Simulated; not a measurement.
A series of calculations on Ge2H6Cl

## 1. Relaxation

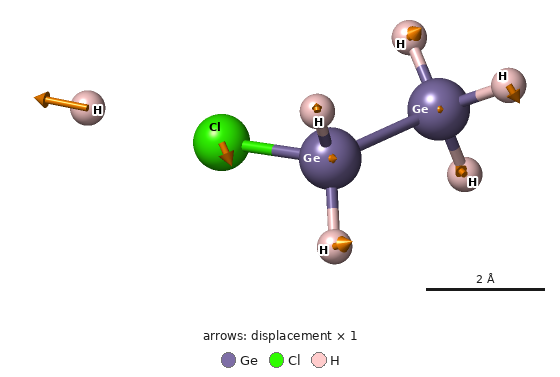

A relaxation of Ge2H6Cl (multiplicity 2). The starting structure is drawn; orange arrows show the displacements, at their true length. The two geometries are superimposed by the best rigid fit.

Style: ball-and-stick. Shown from a free direction.

The run was meant to prepare an end point of a later path (reaction) calculation, from a guessed geometry; whether the relaxed structure still is that end point isn't judged here.

Computed with UHF/def2-SVP. (collinear spin; force threshold 0.03 eV/Å; at most 50 steps)

**What happened in the run?**

Over 8 accepted moves (9 points after the start) the energy falls by 0.113 eV. Largest force component: 0.6 eV/Å at the start, 0.023 eV/Å at the end. The line search rejected the trial step at point 7 of the run, counted from 0. An H atom moves most after the best rigid fit: 1.02 Å. By element the largest moves are H 1.02 Å, Cl 0.45 Å, Ge 0.14 Å. Some distances before and after: Cl–Ge 2.212 → 2.187 Å. Among other motions, groups turn about Ge–Ge by about 25°. Cost: 18 s on 4 threads of Arm Neoverse V1, with other jobs on the host, peak memory 0.39 GiB.

Limits of the set-up: the start holds two separate molecules, 2.6 Å apart at their closest, whose relative position is a soft coordinate and is computed without a dispersion correction; Hartree-Fock leaves out electron correlation.

## 2. Relaxation

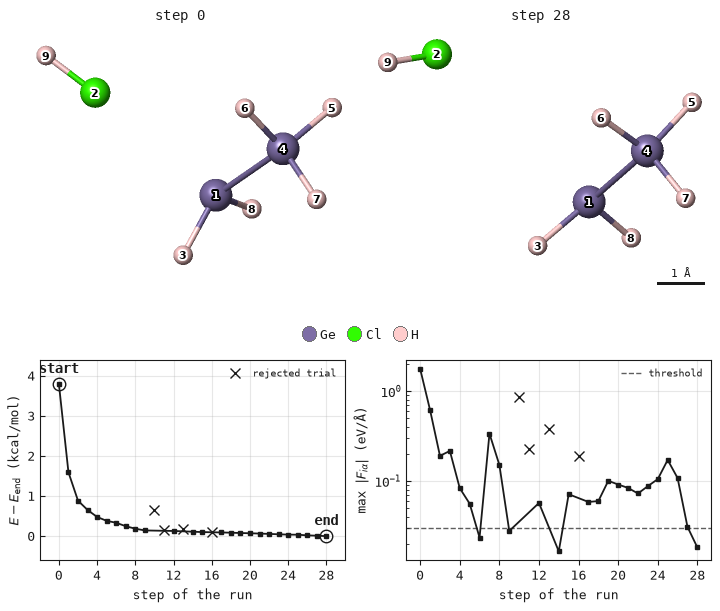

First and last geometry of a relaxation of Ge2H6Cl (multiplicity 2), with the history of the run. The picture is a ball-and-stick view, seen at a tilt.

The run was meant to prepare an end point of a later path (reaction) calculation, from a guessed geometry; whether the relaxed structure still is that end point isn't judged here.

These are results of UHF/def2-SVP, not measurements. (collinear spin; force threshold 0.03 eV/Å; at most 50 steps)

Q: Read the history and describe the run.

A: It converged. Over 24 accepted moves (28 points after the start) the energy falls by 3.79 kcal/mol. The largest force component goes from 1.8 to 0.018 eV/Å. The line search rejected the trial steps at points 10, 11, 13, 16 of the run, counted from 0. The forces were under the threshold at step 6 (counted from 0), but the run went on from there. The atom that moves furthest after the best rigid fit is Cl2 (1.00 Å). By element the largest moves are Cl 1.00 Å, H 0.78 Å, Ge 0.33 Å. Among the contacts that change: Ge1–Cl2 3.431 → 4.618 Å, Cl2–H9 1.321 → 1.272 Å. Among other motions, groups turn about Ge1–Ge4 by about 30°.

```csv
step,"E − E(0), kcal/mol","largest force component, eV/Å",note
0,0.00,1.7787,
1,-2.20,0.6198,
2,-2.91,0.1915,
3,-3.14,0.2173,
4,-3.32,0.0836,
5,-3.41,0.0563,
6,-3.46,0.0236,
7,-3.55,0.3386,
8,-3.61,0.1521,
9,-3.65,0.0280,
10,-3.13,0.8730,rejected
11,-3.65,0.2298,rejected
12,-3.66,0.0572,
13,-3.60,0.3834,rejected
14,-3.68,0.0166,
15,-3.69,0.0716,
16,-3.69,0.1907,rejected
17,-3.70,0.0588,
18,-3.71,0.0601,
19,-3.72,0.1010,
20,-3.72,0.0919,
21,-3.73,0.0842,
22,-3.74,0.0730,
23,-3.75,0.0882,
24,-3.76,0.1055,
25,-3.76,0.1724,
26,-3.77,0.1085,
27,-3.78,0.0310,
28,-3.79,0.0183,
```

Limits of the set-up: the start holds two separate molecules, 3.4 Å apart at their closest, whose relative position is a soft coordinate and is computed without a dispersion correction; Hartree-Fock leaves out electron correlation.

## 3. Path

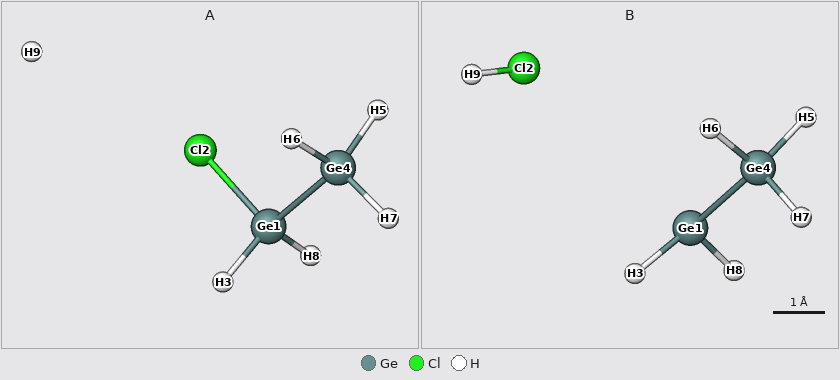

The two relaxed end points of a path for Ge2H6Cl (multiplicity 2), made up at the start of Ge$_{2}$H$_{5}$Cl and H. The picture is a ball-and-stick view, seen at a tilt.

Theory: UHF/def2-SVP.

Settings: 7 movable images; climbing image; force threshold 0.05 eV/Å; iteration limit 60.

Start:
```xyz
9

Ge    0.0449    0.0128   -0.2272
Cl   -0.4539   -0.3135    1.8765
H     1.5667    0.1588   -0.2888
Ge   -1.1581    2.0265   -0.9419
H    -2.6616    1.8133   -0.7438
H    -0.6858    3.2167   -0.1013
H    -0.8698    2.3003   -2.4247
H    -0.3891   -1.2459   -0.9815
H     0.0851   -0.1327    5.6961
```

End:
```xyz
9

Ge   -0.0304   -0.1194   -0.5465
Cl   -0.6719   -0.4342    4.0162
H     1.4748    0.0406   -0.2772
Ge   -1.1469    2.0135   -1.0224
H    -2.6620    1.7863   -1.1057
H    -0.8497    3.0059    0.1098
H    -0.6658    2.6204   -2.3501
H    -0.2398   -1.1697   -1.6502
H     0.2702    0.0928    4.6896
```

What barrier does the band find between them, and by what path?

Answer. Forward barrier 1.19 eV, backward barrier 1.45 eV, with image 4 at the top; the reaction energy is −0.26 eV. Breaking: Ge1–Cl2 (2.19 → 2.47 at the top → 4.62 Å). Forming: Cl2–H9 (3.86 → 1.59 at the top → 1.27 Å). The band is converged.

Energies of the converged images:

| image | path (Å) | E (eV) |
| --- | --- | --- |
| 0 | 0.00 | 0.000 |
| 1 | 0.57 | 0.002 |
| 2 | 1.15 | 0.024 |
| 3 | 1.72 | 0.175 |
| 4 | 2.29 | 1.188 |
| 5 | 3.14 | -0.095 |
| 6 | 3.98 | -0.236 |
| 7 | 4.82 | -0.255 |
| 8 | 5.67 | -0.258 |

The geometry at the top of the path:

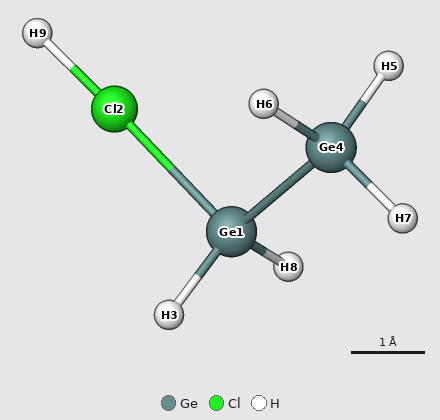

Limits of the set-up: the start holds two separate molecules, 3.9 Å apart at their closest, whose relative position is a soft coordinate and is computed without a dispersion correction; Hartree-Fock leaves out electron correlation.
